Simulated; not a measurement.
H4: single-point calculation

H4, SMILES [H][H].[H][H], computed with HF/cc-pVTZ, RHF.

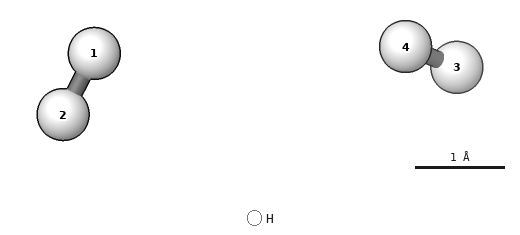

Figure 1. The input geometry (ball-and-stick view, seen at a tilt; atoms are numbered from 1 in the order of the input). Bond lengths as drawn: H–H 0.78 Å.

Results in brief:

- outcome: converged
- total energy: −2.263580 hartree
- basis functions: 56
- SCF solution under orbital rotations: stable
- hardware: 1 thread of Intel Xeon @ 2.70GHz, 189 GiB of memory available, shared host
- peak memory: 0.081 GiB

Input file:
```yaml
basis:
  gaussian:
    orbitals: cc-pVTZ
crystal:
  periodic: [false, false, false]
  atoms:
    - {symbol: H, position_ang: [-0.671020, 0.132410, -1.480090]}
    - {symbol: H, position_ang: [-1.360730, 0.477410, -1.393570]}
    - {symbol: H, position_ang: [1.269660, -0.494930, 2.180440]}
    - {symbol: H, position_ang: [1.286800, -0.272380, 1.435370]}
hamiltonian:
  xc: hf
```

Launch command:
```bash
dft run input.yaml --threads 1 --pin off --max-ram 2610MiB --events-out events.jsonl --progress --plain --runs-dir runs
```

Log:
```
Functional definition: HF
  name "HF"
  exchange = exact_x
  correlation = 0
240 factors; their error is unknown
mean field evaluation 1: about -61.4412 eV, gradient 5.1e0 eV
mean field evaluation 2: about -61.5897 eV, gradient 1.0e0 eV
mean field evaluation 4: about -61.5951 eV, gradient 1.4e-1 eV
mean field -61.59515349 eV, -2.2635801402 hartree, gradient 4.2e-5 eV, S^2 0.000000; 0 other end points of the search recorded, 0 dependent functions left out
reference -61.59515349 eV, -2.2635801402 hartree; 2, 2 occupied and 54, 54 virtual orbitals, 240 factors
Total energy: -61.59515349 eV, -2.2635801402 hartree
```

The run behind this (4 atoms in its input) took 0.08 s on one thread of Intel Xeon at 2.7 GHz. The machine was shared, and the program was a development build.
